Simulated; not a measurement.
# Ligand exchange: SiH2Br2 + CHBr2F → SiH3Br + CBr3F

Species: SiH2Br2 (dibromosilane) `Br[SiH2]Br`, singlet; CHBr2F (dibromofluoromethane) `FC(Br)Br`, singlet; SiH3Br `[SiH3]Br`, singlet; CBr3F (tribromofluoromethane) `FC(Br)(Br)Br`, singlet. The partners trade Br for H: Si–Br and C–H bonds give way to Si–H and C–Br.

Shapes, held fixed at every level: PBE0-D4/def2-TZVP. Programs: an electronic-structure code. The zero-point and thermal change to 298 K, harmonic and unscaled (PBE0-D4/def2-TZVP), is -11.2 kJ/mol.

```csv
level,kind,ΔH(298 K) (kJ/mol),less CCSD(T)/def2-TZVPP
HF/def2-TZVPP,Hartree–Fock,+190.3,+27.9
PBE-D4/def2-TZVPP,GGA,+156.3,-6.1
r2SCAN-D4/def2-TZVPP,meta-GGA,+165.0,+2.6
PBE0-D4/def2-TZVPP,global hybrid,+167.3,+4.9
B2PLYP/def2-TZVPP,double hybrid,+165.4,+3.0
MP2/def2-SVP,perturbation theory,+158.8,-3.6
MP2/def2-TZVPP,perturbation theory,+161.8,-0.6
CCSD(T)/def2-TZVPP,coupled cluster or CI,+162.4,0.0
```

The highest level, CCSD(T)/def2-TZVPP, gives ΔH(298 K) = +162.4 kJ/mol; the levels span +156.3 to +190.3. The column of differences is taken from that level and isn't an error. No measured value is set beside it here. Relativity is left out for Br. Outer-core shells of Br are correlated in most correlated rows, in sets that cover them unevenly.

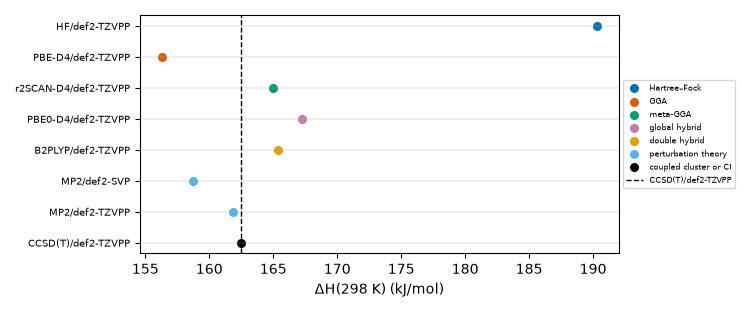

The values of the table, level by level.

Cost: 28 timed runs behind this (inputs of 5 atoms) needed 0.65 s to 3.2 min of wall time each (median 3.4 s), on 4 threads of Arm Neoverse V1 or Arm Neoverse V2. Among them: PBE-D4/def2-TZVPP single point (4 runs), 0.8 to 1.9 s each; PBE0-D4/def2-TZVP vibrational analysis (4 runs), 20 s to 2 min each. Each time covers all that its run computed. The hosts were shared, so the times are rough. The program was a development build.
